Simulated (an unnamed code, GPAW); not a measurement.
# Cutoff, mesh and smearing for Si/Rh(100), part 2 of 3

Wanted: a convergence study on the slab Si/Rh(100).

GPAW 26.7.0 and the unnamed code; unnamed-code plane waves; slab in vacuum with a dipole correction, relaxation; PAW set soft_1 (the session's first sound run).

So far: Set-up; Relaxing the atoms.

**2. Relaxing the atoms (continued)**

The valence density, planar mean oscillates, so the rows of the table below give means over windows of 1.9 Å about each position, cut where the curve ends. Its maxima inside the range that stand out by 2 % of the span (Å: e/Å³): 8.9: 2.15, 10.8: 2.18, 12.9: 2.20, 14.6: 2.14. Its minima: 10.0: 0.437, 11.9: 0.410, 13.8: 0.456.

Table of valence density, planar mean by z; means over each step:

```tsv
z (Å)	valence density, planar mean (e/Å³)
4.75	7.5e-5
6.65	0.0105
8.55	1.07
10.45	1.24
12.35	1.21
14.25	1.24
16.15	0.225
18.05	0.0252
19.95	3.4e-4
21.85	0
```

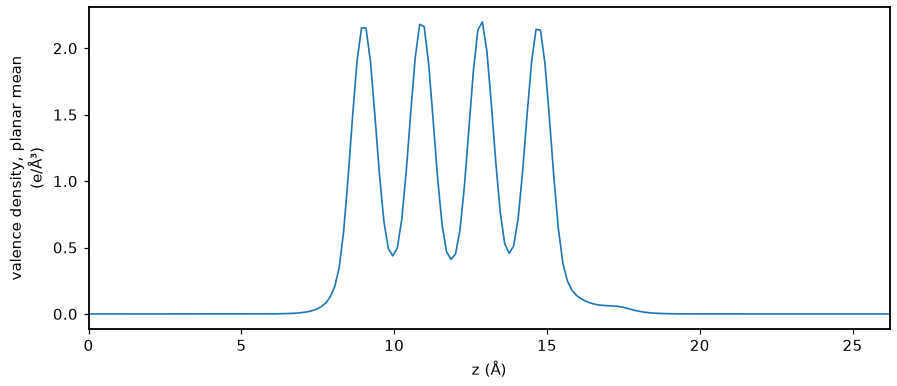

Valence density, planar mean against z.

The relaxation lowered the energy of the cell by 1.35 eV.

**3. Plane waves, PBE**

The work function is the vacuum plateau of the electrostatic potential less the Fermi level; a dipole layer lets the two faces have plateaus of their own.

This step: GPAW, PAW setups; slab in vacuum (GPAW 26.7.0).

File run.py:

```python
import json
import numpy as np
from ase import Atoms
from gpaw import GPAW, PW

slab = Atoms(
    ['Rh', 'Rh', 'Rh', 'Rh', 'Rh', 'Rh', 'Rh', 'Rh', 'Rh', 'Rh', 'Rh', 'Rh', 'Rh', 'Rh', 'Rh', 'Rh', 'Si'],
    positions=[
        [1.34350, 1.34350, 9.00000],
        [0.00000, 0.00000, 10.90000],
        [1.35535, 1.35535, 12.84248],
        [-0.00000, 0.00000, 14.62677],
        [1.34350, 4.03051, 9.00000],
        [0.00000, 2.68701, 10.90000],
        [1.35535, 4.01866, 12.84248],
        [0.00000, 2.68701, 14.75886],
        [4.03051, 1.34350, 9.00000],
        [2.68701, 0.00000, 10.90000],
        [4.01866, 1.35535, 12.84248],
        [2.68701, -0.00000, 14.75886],
        [4.03051, 4.03051, 9.00000],
        [2.68701, 2.68701, 10.90000],
        [4.01866, 4.01866, 12.84248],
        [2.68701, 2.68701, 14.72519],
        [-0.00000, 0.00000, 16.76699]],
    cell=[[5.37401, 0.0, 0.0], [0.0, 5.37401, 0.0], [0.0, 0.0, 26.3565]],
    pbc=[True, True, False])

slab.calc = GPAW(mode=PW(400), xc='PBE', kpts={'size': (6, 6, 1), 'gamma': True},
                 occupations={'name': 'fermi-dirac', 'width': 0.1}, nbands='200%',
                 convergence={'density': 1e-05}, maxiter=200,
                 poissonsolver={'dipolelayer': 'xy'},
                 symmetry={'tolerance': 1e-3}, txt='slab.txt')
result = {}
energy = slab.get_potential_energy()
fermi = slab.calc.get_fermi_level()
v = slab.calc.get_electrostatic_potential().mean((0, 1)) - fermi
n = slab.calc.get_pseudo_density().mean((0, 1))
L = slab.cell[2, 2]
z = np.arange(len(v)) * L / len(v)
low, high = slab.positions[:, 2].min(), slab.positions[:, 2].max()
below, above = np.interp([low - 6.8, high + 6.8], z, v)
slopes = [np.interp(x, z, np.gradient(v, z)) for x in (low - 6.8, high + 6.8)]
eps = np.array([[slab.calc.get_eigenvalues(k, s) for k in range(len(slab.calc.get_ibz_k_points()))]
                for s in range(slab.calc.get_number_of_spins())]) - fermi
top, bottom = eps[eps < 0].max(), eps[eps > 0].min()
dipole = slab.get_dipole_moment()[2]
print(f'energy {energy:.4f} eV, Fermi level {fermi:.4f} eV, dipole {dipole:.5f} e A')
print(f'potential 6.8 A off the faces, from the Fermi level: lower {below:.4f} eV, upper {above:.4f} eV')
print(f'slope of the potential there: lower {slopes[0]:.5f}, upper {slopes[1]:.5f} eV/A')
print(f'nearest levels on the mesh: {top:.4f} and {bottom:.4f} eV')
print('magnetic moment', round(slab.get_magnetic_moment(), 3))
result.update(energy=energy, fermi=fermi, dipole=dipole, below=below, above=above, slopes=slopes, edges=[top, bottom],
              z=z.tolist(), v=v.tolist(), n=n.tolist(), positions=slab.positions.tolist(),
              forces=slab.get_forces(apply_constraint=False).tolist(), moments=slab.get_magnetic_moments().tolist())
json.dump(result, open('result.json', 'w'))
```

Run with:

```sh
> OMP_NUM_THREADS=1 OPENBLAS_NUM_THREADS=1 python run.py
```

Numbers of over 12 decimals in the logs are rounded to 6 here.

Log:

```text
energy -113.0865 eV, Fermi level 0.2344 eV, dipole 0.05729 e A
potential 6.8 A off the faces, from the Fermi level: lower 5.0448 eV, upper 4.6854 eV
slope of the potential there: lower -0.00002, upper 0.00004 eV/A
nearest levels on the mesh: -0.0049 and 0.0110 eV
magnetic moment 0.0
```

This step gave:

| Item | Value |
| --- | --- |
| dipole along the normal | 0.05729 e·Å |
| levels nearest the Fermi level on the mesh | -0.004943, 0.01096 eV from the Fermi level |
| upper work function | 4.685 eV |
| lower work function | 5.045 eV |

The electrostatic potential energy of an electron (without an applied field's), less the Fermi level, planar mean oscillates, so the rows of the table below give means over windows of 2 Å about each position, cut where the curve ends. Its maxima inside the range that stand out by 2 % of the span (Å: eV): 9.9: -2.84, 11.9: -2.65, 13.8: -3.31, 16.0: 1.79. Its minima: 9.0: -21.6, 10.9: -22.0, 12.9: -22.1, 14.8: -21.4, 16.8: -1.31.

The electrostatic potential energy of an electron (without an applied field's), less the Fermi level, planar mean by z; means over each step:

```tsv
z (Å)	electrostatic potential energy of an electron (without an applied field's), less the Fermi level, planar mean (eV)
1.00	5.03
3.00	5.04
5.00	5.04
7.00	4.30
9.00	-10.5
11.00	-11.3
13.00	-11.5
15.00	-9.89
17.00	1.17
19.00	4.57
21.00	4.68
23.00	4.69
25.00	4.69
```

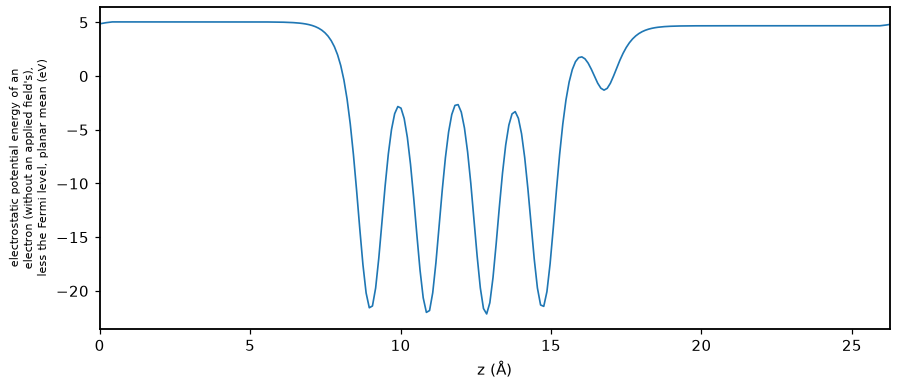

Electrostatic potential energy of an electron (without an applied field's), less the Fermi level, planar mean against z.

The pseudo valence density, planar mean oscillates, so the rows of the table below give means over windows of 1.9 Å about each position, cut where the curve ends. Its maxima inside the range that stand out by 2 % of the span (Å: e/Å³): 9.1: 2.21, 11.0: 2.22, 12.9: 2.27, 14.8: 2.20. Its minima: 9.9: 0.420, 11.8: 0.399, 13.7: 0.436.

Pseudo valence density, planar mean against z; means over each step:

```tsv
z (Å)	pseudo valence density, planar mean (e/Å³)
4.75	7.6e-5
6.65	0.0107
8.55	0.954
10.45	1.09
12.35	1.07
14.25	1.10
16.15	0.193
18.05	0.0259
19.95	3.4e-4
21.85	2.3e-6
```

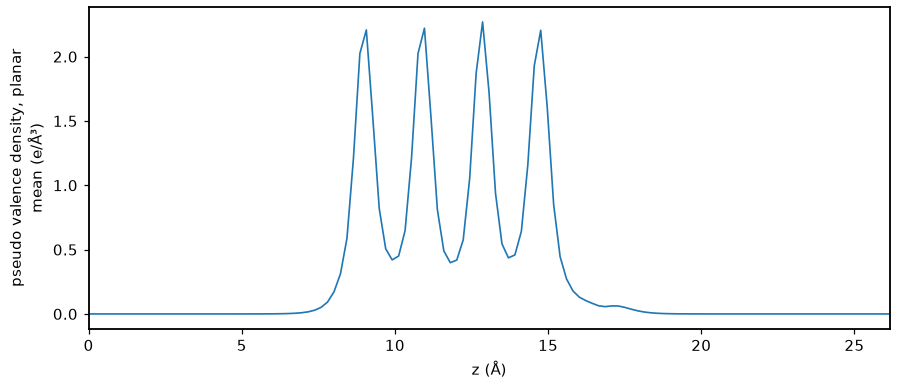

Pseudo valence density, planar mean against z.

Force by atom:

```tsv
atom	x (eV/Å)	y (eV/Å)	z (eV/Å)	size
Rh1	-0.005	-0.005	0.196	0.196
Rh2	0.000	0.000	-0.173	0.173
Rh3	-0.003	-0.003	-0.006	0.008
Rh4	0.000	0.000	-0.064	0.064
Rh5	-0.005	0.005	0.196	0.196
Rh6	0.000	0.000	-0.193	0.193
Rh7	-0.003	0.003	-0.006	0.008
Rh8	0.000	0.000	0.102	0.102
Rh9	0.005	-0.005	0.196	0.196
Rh10	0.000	0.000	-0.193	0.193
Rh11	0.003	-0.003	-0.006	0.008
Rh12	0.000	0.000	0.102	0.102
Rh13	0.005	0.005	0.196	0.196
Rh14	0.000	0.000	-0.633	0.633
Rh15	0.003	0.003	-0.006	0.008
Rh16	0.000	0.000	0.117	0.117
Si17	0.000	0.000	0.186	0.186
```

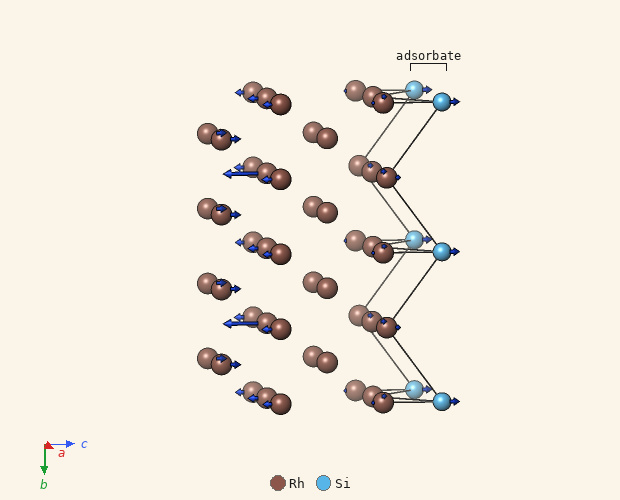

Force as arrows, the longest 0.633 eV/Å. 1×2×1 cells are drawn. Some periodic images of atoms are drawn too.

The potential is flat to 4.4e-5 eV/Å where it is read, so the vacuum is wide enough. The geometry is the other program's minimum; here the largest force on a free atom is 0.19 eV/Å.

**4. Cutoff 200**

The cutoff limits how sharply the smooth valence waves can vary, which tells mostly near the atoms.

run.py: that of step 3 with these lines changed.

```diff
@@ -28,3 +28,3 @@
 
-slab.calc = GPAW(mode=PW(400), xc='PBE', kpts={'size': (6, 6, 1), 'gamma': True},
+slab.calc = GPAW(mode=PW(200), xc='PBE', kpts={'size': (6, 6, 1), 'gamma': True},
                  occupations={'name': 'fermi-dirac', 'width': 0.1}, nbands='200%',
```

Log:

```text
energy -104.3958 eV, Fermi level 0.2470 eV, dipole 0.05491 e A
potential 6.8 A off the faces, from the Fermi level: lower 5.0943 eV, upper 4.6846 eV
slope of the potential there: lower -0.00610, upper -0.00475 eV/A
nearest levels on the mesh: -0.0056 and 0.0117 eV
magnetic moment 0.0
```

The run finished. A setting was moved off its sound value on purpose, so it serves as a test and not as the result.

The fault put into the input: a cutoff under that of the base run: the energy of the cell lies 8.7 eV from the base value (ecut = 200).

The two runs compared:

```tsv
quantity	this run	sound run	difference
dipole along the normal (e·Å)	0.054909	0.057294	-0.00238
upper work function (eV)	4.6846	4.6854	-8.1e-4
lower work function (eV)	5.0943	5.0448	0.0495
```

The two runs differ clearly in the lower work function: 5.09 eV against 5.04 eV.

**5. Cutoff 300**

The cutoff limits how sharply the smooth valence waves can vary, which tells mostly near the atoms.

run.py: that of step 4 with these lines changed.

```diff
@@ -28,3 +28,3 @@
 
-slab.calc = GPAW(mode=PW(200), xc='PBE', kpts={'size': (6, 6, 1), 'gamma': True},
+slab.calc = GPAW(mode=PW(300), xc='PBE', kpts={'size': (6, 6, 1), 'gamma': True},
                  occupations={'name': 'fermi-dirac', 'width': 0.1}, nbands='200%',
```

Log:

```text
energy -109.1845 eV, Fermi level 0.2384 eV, dipole 0.05830 e A
potential 6.8 A off the faces, from the Fermi level: lower 5.0625 eV, upper 4.6932 eV
slope of the potential there: lower -0.00045, upper -0.00001 eV/A
nearest levels on the mesh: -0.0042 and 0.0118 eV
magnetic moment 0.0
```

The run finished. A setting was moved off its sound value on purpose, so it serves as a test and not as the result.

The fault put into the input: a cutoff under that of the base run: the energy of the cell lies 3.9 eV from the base value (ecut = 300).

The two runs compared:

```tsv
quantity	this run	sound run	difference
dipole along the normal (e·Å)	0.058300	0.057294	0.00101
upper work function (eV)	4.6932	4.6854	0.00776
lower work function (eV)	5.0625	5.0448	0.0178
```

**6. Cutoff 700: ecut = 700**

The cutoff limits how sharply the smooth valence waves can vary, which tells mostly near the atoms.

run.py: that of step 5 with these lines changed.

```diff
@@ -28,3 +28,3 @@
 
-slab.calc = GPAW(mode=PW(300), xc='PBE', kpts={'size': (6, 6, 1), 'gamma': True},
+slab.calc = GPAW(mode=PW(700), xc='PBE', kpts={'size': (6, 6, 1), 'gamma': True},
                  occupations={'name': 'fermi-dirac', 'width': 0.1}, nbands='200%',
```

Log:

```text
energy -113.6808 eV, Fermi level 0.2333 eV, dipole 0.05730 e A
potential 6.8 A off the faces, from the Fermi level: lower 5.0435 eV, upper 4.6838 eV
slope of the potential there: lower 0.00005, upper -0.00007 eV/A
nearest levels on the mesh: -0.0050 and 0.0109 eV
magnetic moment 0.0
```

This step gave:

| Quantity | Value |
| --- | --- |
| dipole along the normal | 0.05730 e·Å |
| levels nearest the Fermi level on the mesh | -0.005042, 0.01092 eV from the Fermi level |
| upper work function | 4.684 eV |
| lower work function | 5.044 eV |

The electrostatic potential energy of an electron (without an applied field's), less the Fermi level, planar mean oscillates, so the rows of the table below give means over windows of 1.95 Å about each position, cut where the curve ends. Its maxima inside the range that stand out by 2 % of the span (Å: eV): 9.9: -2.80, 11.9: -2.59, 13.7: -3.33, 16.0: 1.79. Its minima: 9.0: -21.6, 10.9: -22.1, 12.9: -22.2, 14.7: -21.6, 16.8: -1.31.

The electrostatic potential energy of an electron (without an applied field's), less the Fermi level, planar mean by z; means over each step:

```tsv
z (Å)	electrostatic potential energy of an electron (without an applied field's), less the Fermi level, planar mean (eV)
0.97	5.03
2.92	5.04
4.87	5.04
6.82	4.59
8.77	-10.2
10.72	-11.5
12.67	-11.5
14.62	-11.0
16.57	0.574
18.52	4.31
20.47	4.68
22.42	4.68
24.38	4.68
```

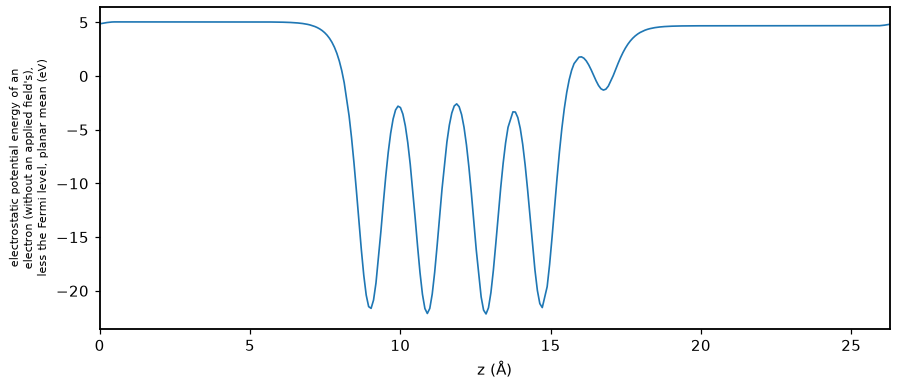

Electrostatic potential energy of an electron (without an applied field's), less the Fermi level, planar mean against z.

The pseudo valence density, planar mean oscillates, so the rows of the table below give means over windows of 1.95 Å about each position, cut where the curve ends. Its maxima inside the range that stand out by 2 % of the span (Å: e/Å³): 8.9: 2.23, 10.9: 2.27, 12.9: 2.27, 14.6: 2.16. Its minima: 9.9: 0.418, 11.9: 0.393, 13.8: 0.435.

Pseudo valence density, planar mean against z; means over each step:

```tsv
z (Å)	pseudo valence density, planar mean (e/Å³)
4.87	1.1e-4
6.82	0.0176
8.77	1.00
10.72	1.07
12.67	1.07
14.62	1.06
16.57	0.0988
18.52	0.0121
20.47	8.7e-5
```

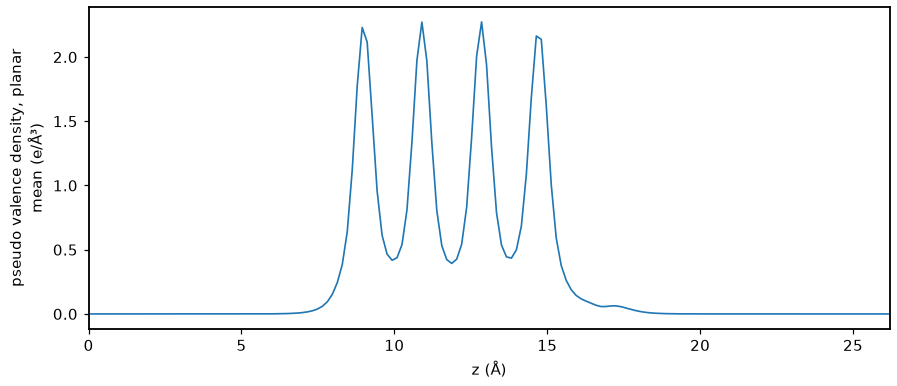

Pseudo valence density, planar mean against z.

Force by atom:

```tsv
atom	x (eV/Å)	y (eV/Å)	z (eV/Å)	size
Rh1	-0.006	-0.006	0.202	0.202
Rh2	0.000	0.000	-0.172	0.172
Rh3	-0.002	-0.002	-0.006	0.007
Rh4	0.000	0.000	-0.072	0.072
Rh5	-0.006	0.006	0.202	0.202
Rh6	0.000	0.000	-0.195	0.195
Rh7	-0.002	0.002	-0.006	0.007
Rh8	0.000	0.000	0.096	0.096
Rh9	0.006	-0.006	0.202	0.202
Rh10	0.000	0.000	-0.195	0.195
Rh11	0.002	-0.002	-0.006	0.007
Rh12	0.000	0.000	0.096	0.096
Rh13	0.006	0.006	0.202	0.202
Rh14	0.000	0.000	-0.633	0.633
Rh15	0.002	0.002	-0.006	0.007
Rh16	0.000	0.000	0.107	0.107
Si17	0.000	0.000	0.182	0.182
```

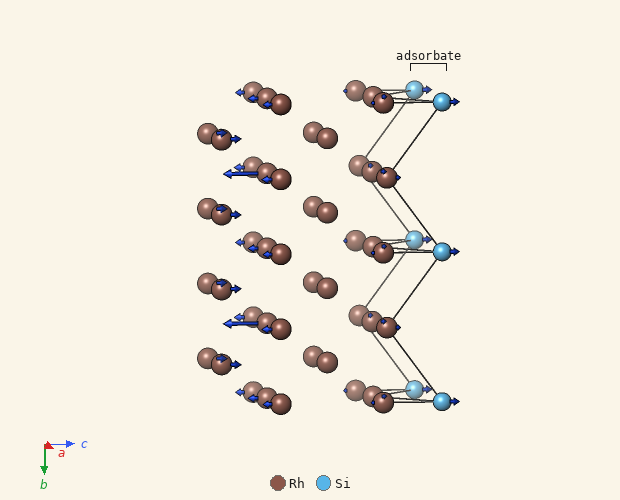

Force as arrows, the longest 0.633 eV/Å. 1×2×1 cells are drawn. Some periodic images of atoms are drawn too.

The upper face's work function is 4.684 eV, against 4.685 eV in the first plane-wave PBE run at this geometry.

**7. K mesh 2×2**

The mesh in the plane samples the bands: a metal's Fermi level needs it dense, and band edges must lie on it.

run.py: that of step 6 with these lines changed.

```diff
@@ -28,3 +28,3 @@
 
-slab.calc = GPAW(mode=PW(700), xc='PBE', kpts={'size': (6, 6, 1), 'gamma': True},
+slab.calc = GPAW(mode=PW(400), xc='PBE', kpts={'size': (2, 2, 1), 'gamma': True},
                  occupations={'name': 'fermi-dirac', 'width': 0.1}, nbands='200%',
```

Log:

```text
energy -115.3548 eV, Fermi level 0.2862 eV, dipole 0.04199 e A
potential 6.8 A off the faces, from the Fermi level: lower 4.8938 eV, upper 4.6302 eV
slope of the potential there: lower -0.00002, upper 0.00004 eV/A
nearest levels on the mesh: -0.0122 and 0.0207 eV
magnetic moment 0.0
```

The run finished with changed settings (kpts = [2, 2]); it serves as a test.

Side by side:

```tsv
quantity	this run	sound run	difference
dipole along the normal (e·Å)	0.041995	0.057294	-0.0153
upper work function (eV)	4.6302	4.6854	-0.0552
lower work function (eV)	4.8938	5.0448	-0.151
```

One result that differs is the dipole along the normal, 0.0420 e·Å against 0.0573 e·Å.

**8. K mesh 4×4**

The mesh in the plane samples the bands: a metal's Fermi level needs it dense, and band edges must lie on it.

run.py: that of step 7 with these lines changed.

```diff
@@ -28,3 +28,3 @@
 
-slab.calc = GPAW(mode=PW(400), xc='PBE', kpts={'size': (2, 2, 1), 'gamma': True},
+slab.calc = GPAW(mode=PW(400), xc='PBE', kpts={'size': (4, 4, 1), 'gamma': True},
                  occupations={'name': 'fermi-dirac', 'width': 0.1}, nbands='200%',
```

Log:

```text
energy -113.1383 eV, Fermi level 0.2412 eV, dipole 0.06225 e A
potential 6.8 A off the faces, from the Fermi level: lower 5.0595 eV, upper 4.6691 eV
slope of the potential there: lower -0.00002, upper 0.00004 eV/A
nearest levels on the mesh: -0.0061 and 0.0087 eV
magnetic moment 0.0
```

The run finished with changed settings (kpts = [4, 4]); it serves as a test.

Side by side:

```tsv
quantity	this run	sound run	difference
dipole along the normal (e·Å)	0.062246	0.057294	0.00495
upper work function (eV)	4.6691	4.6854	-0.0163
lower work function (eV)	5.0595	5.0448	0.0147
```

One result that differs is the dipole along the normal, 0.0622 e·Å against 0.0573 e·Å.

**9. K mesh 9×9: kpts = [9, 9]**

The mesh in the plane samples the bands: a metal's Fermi level needs it dense, and band edges must lie on it.

run.py: that of step 8 with these lines changed.

```diff
@@ -28,3 +28,3 @@
 
-slab.calc = GPAW(mode=PW(400), xc='PBE', kpts={'size': (4, 4, 1), 'gamma': True},
+slab.calc = GPAW(mode=PW(400), xc='PBE', kpts={'size': (9, 9, 1), 'gamma': True},
                  occupations={'name': 'fermi-dirac', 'width': 0.1}, nbands='200%',
```

Log:

```text
energy -113.1245 eV, Fermi level 0.2305 eV, dipole 0.05806 e A
potential 6.8 A off the faces, from the Fermi level: lower 5.0524 eV, upper 4.6882 eV
slope of the potential there: lower -0.00002, upper 0.00004 eV/A
nearest levels on the mesh: -0.0019 and 0.0032 eV
magnetic moment 0.0
```

Numbers from this step:

```
dipole along the normal                    : 0.05806 e·Å
levels nearest the Fermi level on the mesh : -0.001933, 0.003151 eV from the Fermi level
upper work function                        : 4.688 eV
lower work function                        : 5.052 eV
```

The electrostatic potential energy of an electron (without an applied field's), less the Fermi level, planar mean oscillates, so the rows of the table below give means over windows of 2 Å about each position, cut where the curve ends. Its maxima inside the range that stand out by 2 % of the span (Å: eV): 9.9: -2.83, 11.9: -2.65, 13.8: -3.31, 16.0: 1.79. Its minima: 9.0: -21.6, 10.9: -22.0, 12.9: -22.1, 14.8: -21.4, 16.8: -1.30.

Electrostatic potential energy of an electron (without an applied field's), less the Fermi level, planar mean against z; means over each step:

```tsv
z (Å)	electrostatic potential energy of an electron (without an applied field's), less the Fermi level, planar mean (eV)
1.00	5.04
3.00	5.05
5.00	5.05
7.00	4.31
9.00	-10.5
11.00	-11.3
13.00	-11.5
15.00	-9.89
17.00	1.17
19.00	4.57
21.00	4.69
23.00	4.69
25.00	4.69
```

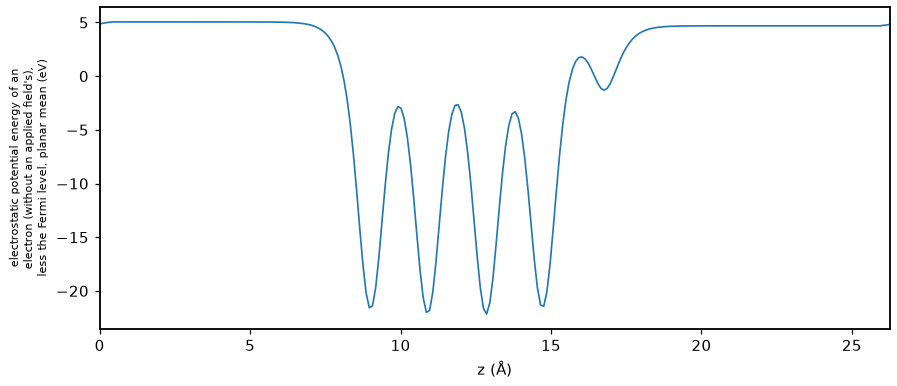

Electrostatic potential energy of an electron (without an applied field's), less the Fermi level, planar mean, plotted against z.

The upper face's work function is 4.688 eV, against 4.685 eV in the first plane-wave PBE run at this geometry.

(Part 2 of 3 ends here.)

[Logs are printed without paths, hosts, clocks, repeated set-up lines and the standing remarks that a program may print on its own settings, such as how far it seeks lower states.]

[Hosts, paths, dates, database ids (printed as entryN), source tags and the programs' standing remarks are cut or masked in the printed files.]
